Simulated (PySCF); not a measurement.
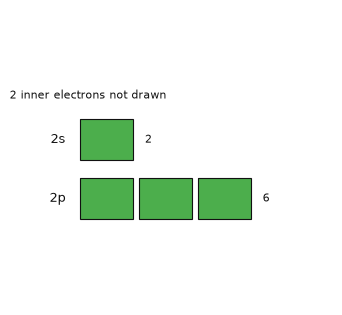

Figure 1. The outer shells of the nominal configuration: a box for each of the 2l + 1 orbitals, shaded by the share of the shell that is filled, with the electron count at the right.

Run report: Al³⁺, atomic calculation

System: Al³⁺, configuration 1s2 2s2 2p6, multiplicity 1.
Method: unrestricted PBE, STO-3G, non-relativistic, point nucleus (PySCF).

### The input
```python
from pyscf import gto, scf, dft, mp, cc
import basis_set_exchange as bse
mol = gto.M(atom="Al 0 0 0", charge=3, spin=0, symmetry="D2h",
            basis=gto.basis.parse(bse.get_basis("STO-3G", elements=["Al"], fmt="nwchem", header=False)))
mf = dft.UKS(mol, xc="PBE")
mf.irrep_nelec = {'Ag': (2, 2), 'B1u': (1, 1), 'B2u': (1, 1), 'B3u': (1, 1)}
mf.kernel()
```

The script is an equivalent of what the driver set up; the driver started from orbitals of its own, so the log can be shorter than this script's would be, and it computed the properties (radii, ⟨L²⟩, response) afterwards. It held the occupations shell by shell, which the script's counts by irreducible representation don't always enforce.

Hardware: 1 thread of Intel Xeon, 54 GiB of memory available, shared host.

The run was one of a batch that the task file lists, launched with:
```bash
OMP_NUM_THREADS=1 python <driver script> TASK.json OUT
```

### Log (extracts)
```
damping factor = 0
level_shift factor = 0
DIIS = <class 'pyscf.scf.diis.CDIIS'>
diis_start_cycle = 1
diis_space = 10
diis_damp = 0
SCF conv_tol = 1e-09
SCF conv_tol_grad = None
number electrons alpha = 5  beta = 5
XC functionals = PBE
    J. P. Perdew, K. Burke, and M. Ernzerhof.,  Phys. Rev. Lett. 77, 3865 (1996)
    J. P. Perdew, K. Burke, and M. Ernzerhof.,  Phys. Rev. Lett. 78, 1396 (1997)
    J. P. Perdew, K. Burke, and M. Ernzerhof.,  Phys. Rev. Lett. 77, 3865 (1996)
    J. P. Perdew, K. Burke, and M. Ernzerhof.,  Phys. Rev. Lett. 78, 1396 (1997)
cycle= 1 E= -237.447748851339  delta_E= -0.00248  |g|= 0.0207  |ddm|= 0.0526
cycle= 2 E= -237.447860951488  delta_E= -0.000112  |g|= 0.00471  |ddm|= 0.0115
cycle= 3 E= -237.447867076156  delta_E= -6.12e-06  |g|= 2.65e-06  |ddm|= 0.00213
cycle= 4 E= -237.447867076158  delta_E= -2.02e-12  |g|= 1.72e-08  |ddm|= 1.21e-06
converged SCF energy = -237.447867076158  <S^2> = 0  2S+1 = 1
```

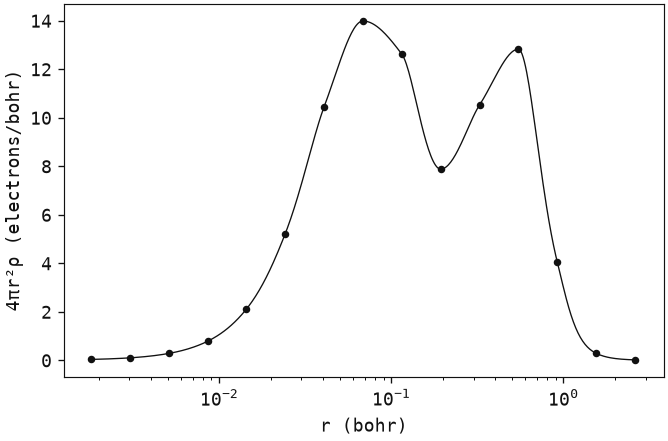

Figure 2. Spherically averaged radial density 4πr²ρ of the mean field; markers are the stored points, which are sparse, and the line is a monotone interpolation between them. The largest stored value is 14.0 electrons/bohr at r = 0.068 bohr. Root-mean-square radii of the shells: 1s 0.140, 2s 0.674, 2p 0.682 bohr.

### Outcome

- outcome: converged
- total energy: −237.447867 hartree
- kinetic energy: 231.719650 hartree
- SCF iterations: 4

### What is odd here

The input is odd on purpose: minimal basis. The program ran to the end. Its numbers are those of this setting; this run alone doesn't show how far the oddity moves them.

The PySCF run behind this took 0.04 s on one thread of Intel Xeon 6975P-C. The machine was shared with other jobs. Work shared with other runs, such as the integrals, isn't counted.
